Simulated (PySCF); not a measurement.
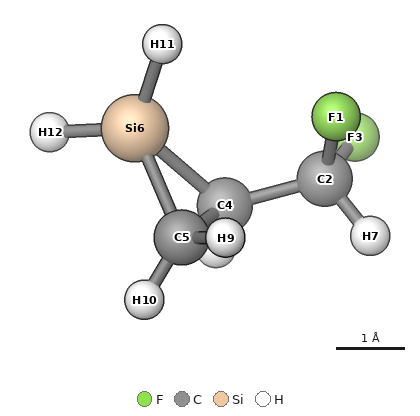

**Figure 1.** The structure as given in the input (ball-and-stick view, seen at a tilt; atoms are numbered from 1 in the order of the input). Bond lengths as drawn: C–C 1.51 to 1.53 Å, C–F 1.37 to 1.38 Å, C–H 1.08 to 1.11 Å, C–Si 1.86 to 1.87 Å and H–Si 1.45 to 1.46 Å.

## C3H6F2Si: geometry relaxation

The run: geometry relaxation of C3H6F2Si. Method and program: PBE0-D3(BJ)/def2-SVP geometry optimisation, gas phase (PySCF 2.14.0).

It belongs to a series of runs on one base structure; here: Cl replaced by F.

Input file:
```
{"job": {"xc": "PBE0", "basis": "def2-SVP", "d3": "d3bj", "grid": 1, "shake": 0.01, "kind": "geom"}, "charge": 0, "multiplicity": 1}
F     -1.281980    -0.755800     1.314270
C     -1.486130    -0.165280     0.084600
F     -2.200770    -1.075590    -0.651370
C     -0.138720     0.164400    -0.565850
C      0.809460     0.973770     0.278410
Si     1.398770    -0.766710    -0.075980
H     -2.134590     0.708210     0.232500
H     -0.314690     0.517800    -1.580210
H      0.457450     1.239790     1.298400
H      1.249720     1.832790    -0.194970
H      1.295400    -1.770790     0.978820
H      2.385770    -0.930860    -1.127650
```

The first line tells a small driver script what to run in PySCF; the rest is the geometry in Å.

Hardware: 1 CPU thread, shared host.

Launch command:
```bash
OMP_NUM_THREADS=1 python <driver script> task.json out
```

The program's output:
```
step   0  E = -606.28960234  max force = 0.036775
step   1  E = -606.29338316  max force = 0.007252
step   2  E = -606.29389097  max force = 0.004273
step   3  E = -606.29402535  max force = 0.001552
step   4  E = -606.29407932  max force = 0.000916
step   5  E = -606.29410189  max force = 0.001125
step   6  E = -606.29411876  max force = 0.000656
step   7  E = -606.29412455  max force = 0.000501
step   8  E = -606.29412672  max force = 0.000846
step   9  E = -606.29412762  max force = 0.001080
step  10  E = -606.29413295  max force = 0.000632
step  11  E = -606.29413655  max force = 0.000327
optimisation converged
```

Trajectory as extended XYZ (Å, eV, eV/Å), 12 frames, from step=0 to step=11:
```
12
Properties=species:S:1:pos:R:3:forces:R:3 step=0 energy=-16497.98041
F    -1.2820   -0.7558    1.3143   -0.0636   0.5404  -0.5389
C    -1.4861   -0.1653    0.0846    0.5359  -1.2302  -0.1468
F    -2.2008   -1.0756   -0.6514    0.5453   0.6286   0.2165
C    -0.1387    0.1644   -0.5658   -1.8911  -0.4919   0.4234
C     0.8095    0.9738    0.2784   -0.0447   0.0403   1.0958
Si    1.3988   -0.7667   -0.0760   -0.4189   0.5781   0.1056
H    -2.1346    0.7082    0.2325   -0.0448   0.2191   0.0931
H    -0.3147    0.5178   -1.5802    0.1682  -0.0252  -0.3516
H     0.4575    1.2398    1.2984    0.1819  -0.3074  -0.3571
H     1.2497    1.8328   -0.1950    0.4788   0.4955  -0.3897
H     1.2954   -1.7708    0.9788    0.0707  -0.2944   0.2186
H     2.3858   -0.9309   -1.1277    0.4821  -0.1529  -0.3690
12
Properties=species:S:1:pos:R:3:forces:R:3 step=1 energy=-16498.08329
F    -1.1575   -0.5643    1.4413   -0.0732  -0.1583   0.1013
C    -1.4691   -0.2782    0.1458    0.2107   0.3729   0.1865
F    -2.0076   -1.3780   -0.4006   -0.1600  -0.1769  -0.1444
C    -0.2230    0.1399   -0.5738   -0.0686   0.0375   0.0990
C     0.7292    1.0522    0.2189    0.0604   0.0563  -0.0295
Si    1.4140   -0.6466   -0.1185   -0.0624  -0.0010  -0.0151
H    -2.2418    0.5154    0.1872   -0.0098  -0.0794  -0.1367
H    -0.4145    0.4163   -1.6169    0.0423  -0.0167  -0.0077
H     0.4141    1.2808    1.2433    0.0239  -0.0388   0.0021
H     1.1393    1.9265   -0.2976   -0.0106  -0.0337  -0.0566
H     1.4390   -1.6704    0.9475    0.0344   0.0083   0.0530
H     2.4213   -0.8205   -1.1900    0.0127   0.0298  -0.0520
12
Properties=species:S:1:pos:R:3:forces:R:3 step=2 energy=-16498.09711
F    -1.2239   -0.5998    1.4529    0.0351   0.0455  -0.1654
C    -1.4830   -0.2750    0.1524    0.0642   0.0943   0.1108
F    -2.0353   -1.3550   -0.4319   -0.0391  -0.1111  -0.0963
C    -0.2215    0.1313   -0.5499   -0.0763  -0.0179   0.2197
C     0.7413    1.0502    0.2223    0.0172   0.0467  -0.0381
Si    1.4268   -0.6453   -0.1167   -0.0379  -0.0483  -0.0437
H    -2.2481    0.5244    0.1663    0.0258   0.0146   0.0162
H    -0.4128    0.4045   -1.5938    0.0405  -0.0309  -0.0235
H     0.4480    1.2863    1.2510   -0.0008  -0.0282   0.0221
H     1.1381    1.9175   -0.3157   -0.0138  -0.0056  -0.0126
H     1.5012   -1.6558    0.9622   -0.0028   0.0251   0.0264
H     2.4125   -0.8103   -1.2125   -0.0123   0.0157  -0.0157
12
Properties=species:S:1:pos:R:3:forces:R:3 step=3 energy=-16498.10076
F    -1.2253   -0.6144    1.4455   -0.0195   0.0217  -0.0630
C    -1.4857   -0.2717    0.1532    0.0229  -0.0384   0.0178
F    -2.0417   -1.3443   -0.4508   -0.0147   0.0037   0.0004
C    -0.2241    0.1309   -0.5400   -0.0055   0.0319   0.0798
C     0.7450    1.0496    0.2233    0.0067   0.0434  -0.0381
Si    1.4232   -0.6482   -0.1166    0.0052  -0.0546  -0.0356
H    -2.2448    0.5326    0.1716   -0.0087   0.0022   0.0429
H    -0.4123    0.4000   -1.5856    0.0490  -0.0237  -0.0233
H     0.4637    1.2841    1.2561   -0.0044  -0.0153   0.0025
H     1.1363    1.9142   -0.3229   -0.0131   0.0083   0.0123
H     1.5121   -1.6433    0.9761   -0.0044   0.0170   0.0031
H     2.3969   -0.8163   -1.2233   -0.0135   0.0037   0.0012
12
Properties=species:S:1:pos:R:3:forces:R:3 step=4 energy=-16498.10223
F    -1.2258   -0.6285    1.4410    0.0093  -0.0115   0.0330
C    -1.4867   -0.2699    0.1560   -0.0471  -0.0447  -0.0436
F    -2.0518   -1.3331   -0.4602    0.0246   0.0471   0.0220
C    -0.2246    0.1326   -0.5348   -0.0196   0.0257   0.0103
C     0.7494    1.0508    0.2212    0.0013   0.0057  -0.0325
Si    1.4206   -0.6514   -0.1203    0.0227  -0.0204  -0.0103
H    -2.2431    0.5365    0.1890   -0.0013   0.0127   0.0128
H    -0.4070    0.3971   -1.5830    0.0267  -0.0205  -0.0077
H     0.4760    1.2817    1.2570   -0.0009  -0.0053  -0.0013
H     1.1359    1.9154   -0.3281   -0.0113   0.0154   0.0203
H     1.5158   -1.6334    0.9831    0.0008   0.0013  -0.0049
H     2.3845   -0.8248   -1.2342   -0.0053  -0.0055   0.0019
12
Properties=species:S:1:pos:R:3:forces:R:3 step=5 energy=-16498.10285
F    -1.2226   -0.6363    1.4422    0.0072  -0.0147   0.0431
C    -1.4878   -0.2671    0.1613   -0.0339  -0.0277  -0.0578
F    -2.0600   -1.3225   -0.4610    0.0132   0.0341   0.0261
C    -0.2261    0.1327   -0.5319   -0.0127   0.0190  -0.0074
C     0.7517    1.0505    0.2181    0.0068  -0.0167  -0.0317
Si    1.4200   -0.6540   -0.1264    0.0073   0.0129   0.0123
H    -2.2400    0.5432    0.2043    0.0061   0.0049   0.0066
H    -0.4053    0.3922   -1.5819    0.0052  -0.0111  -0.0010
H     0.4841    1.2770    1.2565    0.0019  -0.0024   0.0006
H     1.1323    1.9179   -0.3305   -0.0054   0.0163   0.0179
H     1.5213   -1.6291    0.9822    0.0050  -0.0069  -0.0058
H     2.3758   -0.8313   -1.2461   -0.0007  -0.0076  -0.0028
12
Properties=species:S:1:pos:R:3:forces:R:3 step=6 energy=-16498.10331
F    -1.2150   -0.6430    1.4472    0.0066  -0.0108   0.0254
C    -1.4886   -0.2640    0.1703   -0.0101   0.0113  -0.0267
F    -2.0728   -1.3104   -0.4533    0.0039   0.0068   0.0111
C    -0.2292    0.1325   -0.5297   -0.0017  -0.0104  -0.0143
C     0.7540    1.0499    0.2119    0.0114  -0.0287  -0.0159
Si    1.4196   -0.6561   -0.1365   -0.0063   0.0337   0.0181
H    -2.2339    0.5521    0.2265    0.0050  -0.0013  -0.0011
H    -0.4084    0.3859   -1.5813   -0.0148   0.0015   0.0042
H     0.4957    1.2684    1.2544   -0.0004   0.0028   0.0008
H     1.1263    1.9228   -0.3334    0.0004   0.0087   0.0101
H     1.5316   -1.6267    0.9750    0.0050  -0.0070  -0.0047
H     2.3641   -0.8384   -1.2645    0.0009  -0.0067  -0.0071
12
Properties=species:S:1:pos:R:3:forces:R:3 step=7 energy=-16498.10347
F    -1.2065   -0.6448    1.4542    0.0014  -0.0007   0.0017
C    -1.4886   -0.2616    0.1794    0.0150   0.0209   0.0123
F    -2.0814   -1.3036   -0.4411   -0.0088  -0.0141  -0.0046
C    -0.2324    0.1315   -0.5285    0.0066  -0.0187  -0.0157
C     0.7555    1.0485    0.2065    0.0101  -0.0154  -0.0015
Si    1.4199   -0.6566   -0.1464   -0.0132   0.0258   0.0149
H    -2.2291    0.5582    0.2438    0.0022  -0.0039  -0.0027
H    -0.4163    0.3817   -1.5799   -0.0180   0.0096   0.0050
H     0.5039    1.2620    1.2518   -0.0001   0.0019   0.0000
H     1.1216    1.9260   -0.3358    0.0026   0.0017   0.0003
H     1.5418   -1.6267    0.9646    0.0037  -0.0044  -0.0030
H     2.3549   -0.8417   -1.2821   -0.0013  -0.0026  -0.0067
12
Properties=species:S:1:pos:R:3:forces:R:3 step=8 energy=-16498.10352
F    -1.1920   -0.6463    1.4650   -0.0037   0.0087  -0.0250
C    -1.4869   -0.2598    0.1931    0.0253   0.0239   0.0435
F    -2.0897   -1.2986   -0.4219   -0.0128  -0.0249  -0.0126
C    -0.2373    0.1309   -0.5272    0.0118  -0.0222  -0.0118
C     0.7577    1.0475    0.1988    0.0039   0.0047   0.0184
Si    1.4190   -0.6564   -0.1601   -0.0067   0.0036  -0.0012
H    -2.2233    0.5627    0.2673   -0.0031  -0.0046  -0.0009
H    -0.4311    0.3801   -1.5771   -0.0144   0.0122   0.0059
H     0.5155    1.2560    1.2475   -0.0006   0.0024  -0.0007
H     1.1167    1.9294   -0.3411    0.0032  -0.0077  -0.0099
H     1.5538   -1.6278    0.9485   -0.0001   0.0013  -0.0012
H     2.3409   -0.8447   -1.3062   -0.0026   0.0027  -0.0045
12
Properties=species:S:1:pos:R:3:forces:R:3 step=9 energy=-16498.10355
F    -1.1719   -0.6470    1.4799   -0.0072   0.0146  -0.0340
C    -1.4840   -0.2584    0.2124    0.0291   0.0072   0.0555
F    -2.0975   -1.2955   -0.3947   -0.0127  -0.0228  -0.0149
C    -0.2439    0.1302   -0.5249    0.0097  -0.0099  -0.0049
C     0.7608    1.0461    0.1895   -0.0073   0.0261   0.0327
Si    1.4176   -0.6559   -0.1795   -0.0015  -0.0229  -0.0151
H    -2.2175    0.5655    0.2978   -0.0052  -0.0026  -0.0005
H    -0.4534    0.3808   -1.5714   -0.0043   0.0119   0.0027
H     0.5305    1.2511    1.2417    0.0026  -0.0004  -0.0017
H     1.1117    1.9316   -0.3499    0.0026  -0.0141  -0.0198
H     1.5687   -1.6296    0.9251   -0.0029   0.0049   0.0005
H     2.3222   -0.8460   -1.3394   -0.0029   0.0080  -0.0006
12
Properties=species:S:1:pos:R:3:forces:R:3 step=10 energy=-16498.10369
F    -1.1666   -0.6475    1.4836   -0.0040   0.0093  -0.0207
C    -1.4828   -0.2589    0.2179    0.0134  -0.0026   0.0325
F    -2.0977   -1.2967   -0.3881   -0.0039  -0.0090  -0.0046
C    -0.2457    0.1307   -0.5238    0.0063  -0.0019  -0.0016
C     0.7618    1.0463    0.1876   -0.0101   0.0217   0.0281
Si    1.4166   -0.6558   -0.1846    0.0032  -0.0238  -0.0173
H    -2.2171    0.5641    0.3055   -0.0044  -0.0013   0.0000
H    -0.4602    0.3831   -1.5689   -0.0007   0.0086   0.0021
H     0.5354    1.2518    1.2405    0.0025   0.0005  -0.0020
H     1.1115    1.9309   -0.3541    0.0020  -0.0124  -0.0165
H     1.5713   -1.6301    0.9190   -0.0030   0.0041  -0.0001
H     2.3168   -0.8448   -1.3480   -0.0014   0.0067   0.0001
12
Properties=species:S:1:pos:R:3:forces:R:3 step=11 energy=-16498.10379
F    -1.1686   -0.6475    1.4830    0.0057  -0.0039   0.0102
C    -1.4829   -0.2593    0.2179   -0.0064  -0.0120  -0.0059
F    -2.0962   -1.2980   -0.3902    0.0051   0.0099   0.0102
C    -0.2454    0.1309   -0.5227    0.0030   0.0061  -0.0014
C     0.7622    1.0467    0.1886   -0.0089   0.0055   0.0146
Si    1.4163   -0.6561   -0.1839    0.0022  -0.0115  -0.0168
H    -2.2186    0.5626    0.3045   -0.0028  -0.0003  -0.0048
H    -0.4597    0.3843   -1.5676   -0.0003   0.0060   0.0022
H     0.5366    1.2540    1.2412    0.0009   0.0029  -0.0004
H     1.1125    1.9292   -0.3562    0.0027  -0.0070  -0.0091
H     1.5711   -1.6302    0.9197   -0.0024   0.0010   0.0008
H     2.3160   -0.8434   -1.3478    0.0012   0.0032   0.0004
```

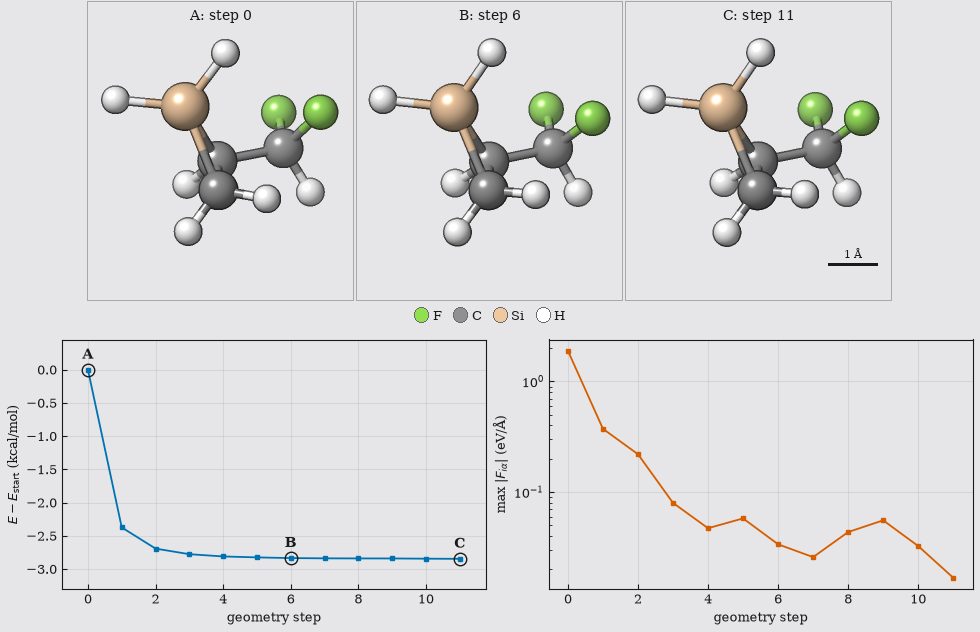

**Figure 2.** Frames of the relaxation (ball-and-stick view, seen at a tilt) above the curves, on which the letters mark them (steps are counted from 0).

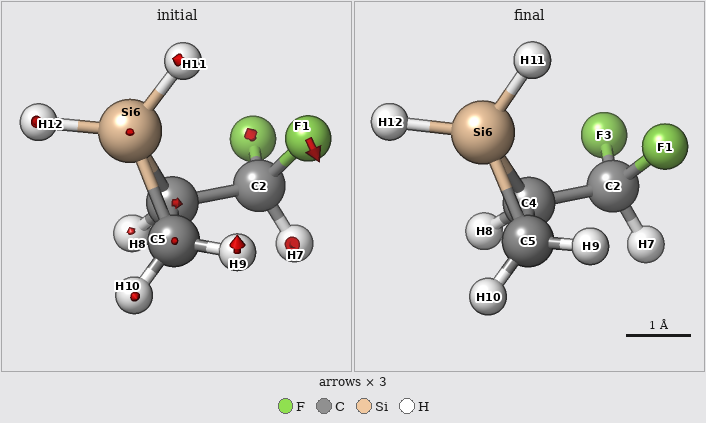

**Figure 3.** Before (left) and after (right) the relaxation, at one scale (ball-and-stick view, seen at a tilt). The red arrows give the displacements, magnified 3 times. Over 11 geometry steps the energy falls by 2.85 kcal/mol. Largest force component: 1.9 eV/Å at the start, 0.017 eV/Å at the end. The largest move after the best rigid fit is that of F1, 0.14 Å. Largest moves by element: F 0.14 Å, H 0.11 Å, C 0.06 Å, Si 0.03 Å. Among the contacts that change: C2–C4 1.532 → 1.494 Å, Si6–H12 1.452 → 1.483 Å, C4–C5 1.506 → 1.536 Å, C2–F3 1.372 → 1.351 Å. Among the angles that change: Si6–C4–H8 122.7° → 116.3°, Si6–C5–H9 119.7° → 115.9°, H11–Si6–H12 119.6° → 116.0°. (Atoms are counted from 1 in the order of the input.)

Key numbers:

```csv
quantity,value
outcome,converged
total energy,−606.294137 hartree
dipole moment,1.96 D
point group,C1
wall time,36 s
peak memory,0.5 GiB
```

Hardware: one thread of Intel Xeon 6975P-C. The machine was shared with other jobs.
